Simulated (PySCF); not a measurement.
# MP2/cc-pV(T+d)Z run of [GaH2F2]− (SMILES [F][GaH2-][F])

Aim: the vertical ionisation energy of [GaH2F2]− at MP2/cc-pV(T+d)Z, from 2 runs. 

Program for the calculation: PySCF 2.14.0.

## 1. The structure to begin with

[GaH2F2]− has 5 atoms, charge -1, and is taken as a singlet. As SMILES, `[F][GaH2-][F]`. The shape comes from GFN2-xTB, which is rough for such elements, and wasn't checked as a minimum.

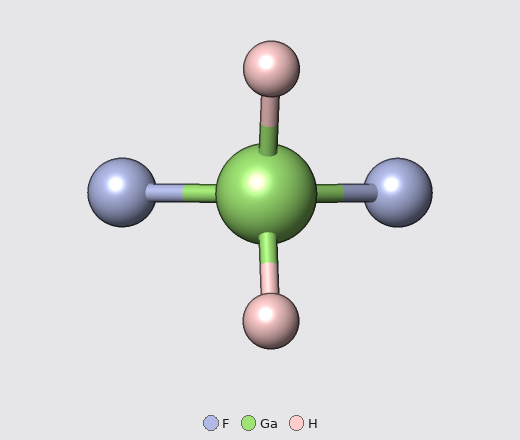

Viewed from a chosen angle; fluorine light blue, gallium green, hydrogen pink.

## 2. A single-point energy at MP2/cc-pV(T+d)Z

File job.py:

```python
from pyscf import gto, mp

mol = gto.Mole()
mol.atom = '''
F       -0.274910      -0.534640       1.633010
Ga       0.069440      -0.037490      -0.057030
F       -1.087530       1.262430      -0.501770
H       -0.208340      -1.257870      -0.979630
H        1.501350       0.567570      -0.094580
'''
mol.basis = 'cc-pv(t+d)z'
mol.charge = -1
mol.verbose = 4
mol.max_memory = 1860
mol.spin = 0
mol.build()

mf = mol.RHF()
mf.conv_tol = 1e-10
mf.kernel()
if not mf.converged:
    mf = mf.newton().run(mf.mo_coeff, mf.mo_occ)

pt = mp.MP2(mf, frozen=11).run()
etot = pt.e_tot
print('Final energy', etot)
```

Started as:

```sh
$ OMP_NUM_THREADS=1 python job.py
```

Standard output:

```text
PySCF version 2.14.0

[INPUT] num. atoms = 5
[INPUT] num. electrons = 52
[INPUT] charge = -1
[INPUT] spin (= nelec alpha-beta = 2S) = 0
[INPUT] symmetry False subgroup None
[INPUT] Mole.unit = angstrom
[INPUT] Symbol           X                Y                Z      unit          X                Y                Z       unit  Magmom
[INPUT]  1 F     -0.274910000000  -0.534640000000   1.633010000000 AA   -0.519504608904  -1.010323175237   3.085941658676 Bohr   0.0
[INPUT]  2 Ga     0.069440000000  -0.037490000000  -0.057030000000 AA    0.131222582090  -0.070845832410  -0.107771080884 Bohr   0.0
[INPUT]  3 F     -1.087530000000   1.262430000000  -0.501770000000 AA   -2.055133852248   2.385646951435  -0.948207877523 Bohr   0.0
[INPUT]  4 H     -0.208340000000  -1.257870000000  -0.979630000000 AA   -0.393705540792  -2.377029800307  -1.851232403408 Bohr   0.0
[INPUT]  5 H      1.501350000000   0.567570000000  -0.094580000000 AA    2.837140317116   1.072551856519  -0.178730296861 Bohr   0.0

nuclear repulsion = 207.522730029268
number of shells = 18
number of NR pGTOs = 227
number of NR cGTOs = 131
basis = cc-pv(t+d)z
ecp = {}

******** <class 'pyscf.scf.hf.RHF'> ********
method = RHF
initial guess = minao
damping factor = 0
level_shift factor = 0
DIIS = <class 'pyscf.scf.diis.CDIIS'>
diis_start_cycle = 1
diis_space = 8
diis_damp = 0
SCF conv_tol = 1e-10
SCF conv_tol_grad = None
SCF max_cycles = 50
direct_scf = True
direct_scf_tol = 1e-13
Set gradient conv threshold to 1e-05
Initial guess from minao.
init E= -2122.53301125895
  HOMO = -0.310623848476238  LUMO = 0.0651498008309588  gap/eV = 10.22532
cycle= 1 E= -2123.41983238838  delta_E= -0.887  |g|= 0.77  |ddm|= 4.94
  HOMO = -0.193780439282001  LUMO = 0.298912173193914  gap/eV = 13.40685
cycle= 2 E= -2123.4858486219  delta_E= -0.066  |g|= 0.582  |ddm|= 2.26
  HOMO = -0.21067214679611  LUMO = 0.304248302288138  gap/eV = 14.01170
cycle= 3 E= -2123.52927123693  delta_E= -0.0434  |g|= 0.0336  |ddm|= 0.788
  HOMO = -0.211479858825225  LUMO = 0.306802949749096  gap/eV = 14.10319
cycle= 4 E= -2123.52992932273  delta_E= -0.000658  |g|= 0.00767  |ddm|= 0.257
  HOMO = -0.211915433870772  LUMO = 0.306746670642928  gap/eV = 14.11351
cycle= 5 E= -2123.52994947569  delta_E= -2.02e-05  |g|= 0.00258  |ddm|= 0.054
  HOMO = -0.212017243764997  LUMO = 0.306750621909216  gap/eV = 14.11639
cycle= 6 E= -2123.5299511357  delta_E= -1.66e-06  |g|= 0.000661  |ddm|= 0.0153
  HOMO = -0.211954175927488  LUMO = 0.306791761664464  gap/eV = 14.11580
cycle= 7 E= -2123.52995140144  delta_E= -2.66e-07  |g|= 0.000175  |ddm|= 0.00382
  HOMO = -0.211952554902084  LUMO = 0.306793282583296  gap/eV = 14.11579
cycle= 8 E= -2123.52995141934  delta_E= -1.79e-08  |g|= 2.49e-05  |ddm|= 0.000836
  HOMO = -0.211951304219967  LUMO = 0.306793117837094  gap/eV = 14.11575
cycle= 9 E= -2123.5299514196  delta_E= -2.55e-10  |g|= 6.8e-06  |ddm|= 0.000132
  HOMO = -0.211951317030133  LUMO = 0.306792986283534  gap/eV = 14.11575
cycle= 10 E= -2123.52995141961  delta_E= -1.59e-11  |g|= 3.09e-06  |ddm|= 2.46e-05
  HOMO = -0.211951357554211  LUMO = 0.306792926678257  gap/eV = 14.11575
Extra cycle  E= -2123.52995141961  delta_E= -9.09e-13  |g|= 2.05e-06  |ddm|= 7.29e-06
converged SCF energy = -2123.52995141961

******** <class 'pyscf.mp.mp2.RMP2'> ********
nocc = 15, nmo = 120
frozen orbitals 11
E(RMP2) = -2124.23215704799  E_corr = -0.702205628371641
E(SCS-RMP2) = -2124.21289009637  E_corr = -0.682938676757922
E_corr(same-spin) = -0.184278550716977
E_corr(oppo-spin) = -0.517927077654664
Final energy -2124.232157047986
```

It took 8.1 s on 1 thread of Arm Neoverse V1, shared host; peak memory 0.52 GiB.

## 3. Doublet neutral GaH2F2 at the same level

File calc.py:

```python
from pyscf import gto, scf, mp

mol = gto.M(
    atom='''
F     -0.519505    -1.010323     3.085942
Ga     0.131223    -0.070846    -0.107771
F     -2.055134     2.385647    -0.948208
H     -0.393706    -2.377030    -1.851232
H      2.837140     1.072552    -0.178730
''',
    unit='bohr',
    basis='cc-pv(t+d)z',
    verbose=3,
    charge=0,
    max_memory=1860,
    spin=1,
)

calc0 = scf.UHF(mol)
calc0.conv_tol = 1e-10
calc0.kernel()
if not calc0.converged:
    calc0 = calc0.newton().run(calc0.mo_coeff, calc0.mo_occ)

pt = mp.MP2(calc0, frozen=11).run()
e_tot = pt.e_tot
print('Final energy', e_tot)
```

Started as:

```sh
$ OMP_NUM_THREADS=1 python calc.py
```

Standard output:

```text
converged SCF energy = -2123.35456338794  <S^2> = 0.81857384  2S+1 = 2.0674369
E(UMP2) = -2124.03955902734  E_corr = -0.684995639401786
E(SCS-UMP2) = -2124.01586352203  E_corr = -0.661300134093668
Final energy -2124.039559027341
```

Wall time 15 s (1 thread of Arm Neoverse V1, shared host); peak memory 0.55 GiB.

## 4. Results

At MP2/cc-pV(T+d)Z, 11 core orbitals frozen:

| quantity | value |
| --- | --- |
| singlet [GaH2F2]−: total energy | -2124.23216 Eh |
| singlet [GaH2F2]−: HOMO energy (Hartree–Fock orbitals) | -5.77 eV |
| singlet [GaH2F2]−: LUMO energy (Hartree–Fock orbitals) | 8.35 eV |
| singlet [GaH2F2]−: HOMO–LUMO gap (to an unbound level, set by the basis) | 14.12 eV |
| singlet [GaH2F2]−: correlation energy (11 core orbitals frozen) | -702.2 mEh |
| doublet neutral GaH2F2: total energy | -2124.03956 Eh |
| doublet neutral GaH2F2: dipole moment (Hartree–Fock density) | 4.66 D |
| doublet neutral GaH2F2: HOMO energy (Hartree–Fock orbitals) (highest over α and β) | -12.98 eV |
| doublet neutral GaH2F2: LUMO energy (Hartree–Fock orbitals) (lowest over α and β) | -3.84 eV |
| doublet neutral GaH2F2: correlation energy (11 core orbitals frozen) | -685.0 mEh |
| doublet neutral GaH2F2: ⟨S²⟩ of the reference determinant | 0.819 |
| vertical detachment energy (to the doublet neutral) | 5.241 eV |

In words: The vertical ionisation energy comes to 5.24 eV (121 kcal/mol). Mulliken charges (doublet neutral GaH2F2) of the mean-field density run from -0.50 on F3 to +0.91 on Ga2.
